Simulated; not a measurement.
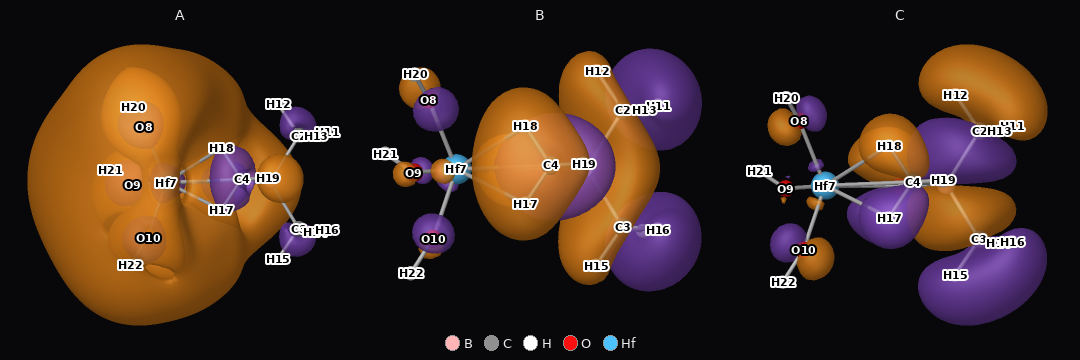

C3H13BHfO4. Three frontier orbitals at ±0.04 Å⁻³ᐟ² (orange and purple are the two phases), in no order.

The reactant side of a reaction path; geometry: PBE0-D4/def2-TZVP; core potentials replace the inner electrons of Hf.

Method: RKS PBE0-D4/def2-TZVPP.

```xyz
22

B     0.1900   -0.8523   -0.7193
C     1.6788   -1.2916   -1.1382
C    -0.9830   -1.4302   -1.6545
C    -0.1056   -1.0989    0.8768
H     0.2747    1.1163   -1.7182
O     0.1308    0.7586   -0.8413
Hf   -0.2980    1.6030    0.9925
O     1.0444    1.6278    2.3731
O    -0.2708    3.4102    0.3273
O    -2.0994    1.3938    1.6614
H     1.8035   -2.3771   -1.0588
H     2.4546   -0.8360   -0.5111
H     1.9100   -1.0333   -2.1794
H    -0.8337   -1.1763   -2.7117
H    -1.9779   -1.0673   -1.3702
H    -1.0186   -2.5241   -1.6061
H    -1.1097   -0.8337    1.2475
H     0.6563   -0.7288    1.5826
H    -0.0677   -2.1823    1.0154
H     1.4521    1.4622    3.2167
H     0.1275    4.2684    0.4435
H    -2.9582    1.7914    1.7717
```

**Order the three orbitals by energy and name them.**

B is the HOMO−1 (−7.64 eV). It lies mainly on C4 (about 25 %), B1 (about 20 %), C3 (about 15 %) and C2 (about 15 %). C is the HOMO (−7.22 eV). By Hirshfeld shares it lies mainly on C3 (about 25 %), C2 (about 25 %), B1 (about 20 %) and O6 (about 10 %). A is the LUMO (−0.25 eV). Its weight (Hirshfeld) is mainly on Hf7 (about 45 %), H21 (about 10 %), H20 (about 5 %), H5 (about 5 %) and H22 (about 5 %).

**What is the HOMO–LUMO gap?**

6.97 eV between the orbital energies.

The PBE0-D4/def2-TZVPP run behind this (22 atoms in its input) took 8 s of wall time on one NVIDIA H100 GPU, with 4 threads of AMD EPYC 7R13. Launch command: `dft run in.yaml --threads 4 --pin off --events-out ev --progress --plain --max-ram 66560MiB --backend cuda --devices 0, --max-vram 37GiB`. The host and GPU were shared with other jobs. The program was a development build.
